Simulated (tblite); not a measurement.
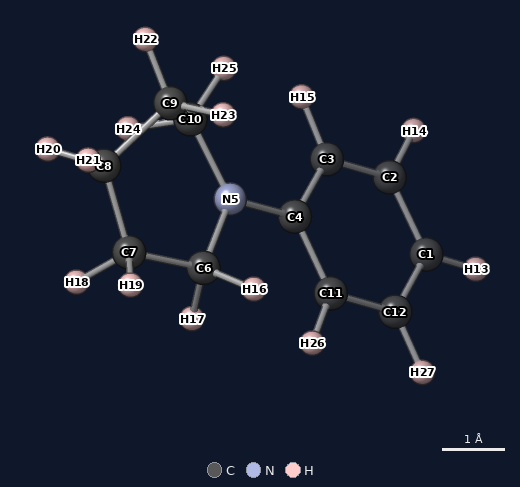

This is the input geometry for a relaxation of C11H15N. The picture is a ball-and-stick view, seen from a free direction.

These are results of tblite, GFN2-xTB geometry optimisation, gas phase, not measurements.

```xyz
27

C     3.9905   -0.2313    0.1482
C     3.3390    0.7951    0.8161
C     1.9666    0.9029    0.7908
C     1.1586    0.0360    0.0775
N    -0.2620    0.1266    0.0423
C    -0.9475   -0.8652   -0.7874
C    -2.3944   -0.6450   -0.9686
C    -3.0941    0.2406   -0.0044
C    -2.3132    0.5245    1.2559
C    -1.0221    1.1423    0.7477
C     1.7909   -0.9889   -0.5902
C     3.1841   -1.1147   -0.5540
H     5.0535   -0.3421    0.1710
H     3.9586    1.5028    1.3895
H     1.5409    1.7426    1.3475
H    -0.7866   -1.8985   -0.4035
H    -0.4180   -0.7977   -1.7708
H    -2.5148   -0.1671   -1.9784
H    -2.9728   -1.6079   -1.0472
H    -3.3774    1.2140   -0.4697
H    -4.0525   -0.2801    0.2859
H    -2.8219    1.2996    1.8712
H    -2.1411   -0.4267    1.7780
H    -1.3600    1.8498   -0.0645
H    -0.4696    1.6690    1.5301
H     1.2751   -1.7410   -1.1680
H     3.6703   -1.9132   -1.0921
```

Where does the relaxation end?

After 91 geometry steps the energy has fallen by 80.1 kJ/mol. The largest move after the best rigid fit is that of H19, 1.14 Å. By element the largest moves are H 1.14 Å, C 0.50 Å, N 0.14 Å. Among the contacts that change: C4–N5 1.424 → 1.371 Å, C6–C7 1.475 → 1.527 Å, C7–C8 1.484 → 1.532 Å, C7–H19 1.126 → 1.091 Å. Bond angles that change, for instance: N5–C10–H24 104.2° → 111.6°, C6–C7–C8 118.1° → 110.9°, C8–C9–C10 103.7° → 110.8°. Among other motions, torsion angles change about C6–C7 by about 45°, C7–C8 by about 40°, N5–C6 by about 25°. Cost: 0.59 s on 2 threads of AMD EPYC 9R45 96-Core Processor, on a shared host.

The structure at the end:

```xyz
27

C     3.9527   -0.1525    0.0873
C     3.2853    0.9827    0.5141
C     1.9065    1.0399    0.5033
C     1.1434   -0.0532    0.0708
N    -0.2271   -0.0053    0.0635
C    -1.0166   -0.9071   -0.7445
C    -2.2976   -0.2105   -1.1970
C    -3.1806    0.1448    0.0035
C    -2.3143    0.4013    1.2401
C    -0.9563    0.9713    0.8406
C     1.8323   -1.1988   -0.3509
C     3.2119   -1.2387   -0.3463
H     5.0313   -0.1892    0.0914
H     3.8454    1.8435    0.8513
H     1.4201    1.9517    0.8130
H    -1.2709   -1.8260   -0.1932
H    -0.4346   -1.1908   -1.6259
H    -2.0194    0.6959   -1.7381
H    -2.8376   -0.8565   -1.8903
H    -3.7708    1.0315   -0.2326
H    -3.8782   -0.6675    0.2126
H    -2.8145    1.0929    1.9188
H    -2.1473   -0.5313    1.7819
H    -1.1001    1.9093    0.2814
H    -0.3829    1.1990    1.7437
H     1.2859   -2.0733   -0.6683
H     3.7142   -2.1365   -0.6776
```

After the run, drawn alike:

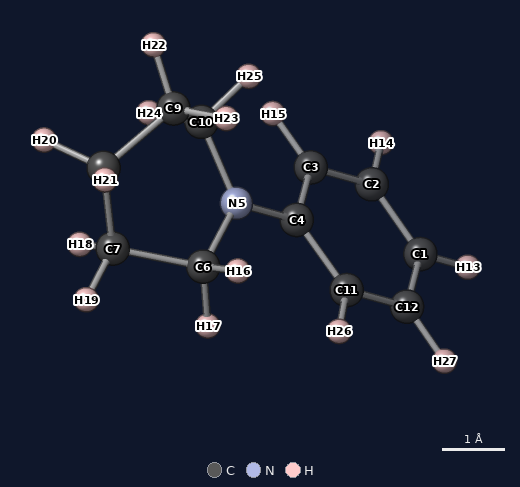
